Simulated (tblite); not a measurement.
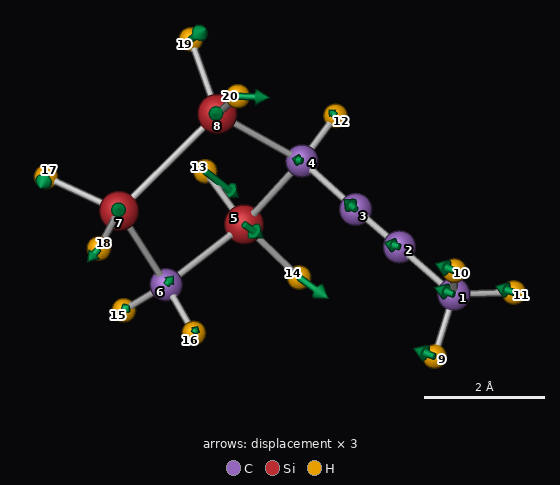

This is a relaxation of C5H12Si3. The starting structure is drawn; green arrows show the displacements, 3 times their true length. The two geometries are superimposed by the best rigid fit.

A ball-and-stick model, seen at a tilt.

The calculation used GFN2-xTB geometry optimisation, gas phase in tblite. 

Question: Which element moves most?

Answer: Hydrogen: up to 0.30 Å, against 0.17 Å for silicon.

Question: What did the optimiser do to the structure, and how much energy did it gain?

Answer: After 51 geometry steps the energy has fallen by 35.7 kJ/mol. The atom that moves furthest after the best rigid fit is H13 (0.30 Å). Largest moves by element: H 0.30 Å, Si 0.17 Å, C 0.13 Å. Near-neighbour distances that change, for instance: C6–Si7 1.862 → 1.916 Å, C3–C4 1.491 → 1.441 Å, C4–Si8 1.892 → 1.932 Å, Si5–C6 1.865 → 1.904 Å. Bond angles that change, for instance: Si5–C4–Si8 100.5° → 109.3°, Si5–C6–Si7 102.6° → 110.7°, C4–Si5–C6 111.2° → 103.6°.

Cost: the GFN2-xTB geometry optimisation behind this (20 atoms in its input) took 0.91 s of wall time on one thread of Arm Neoverse N1, with a peak memory of 0.18 GiB. The host was shared, so the time is rough.
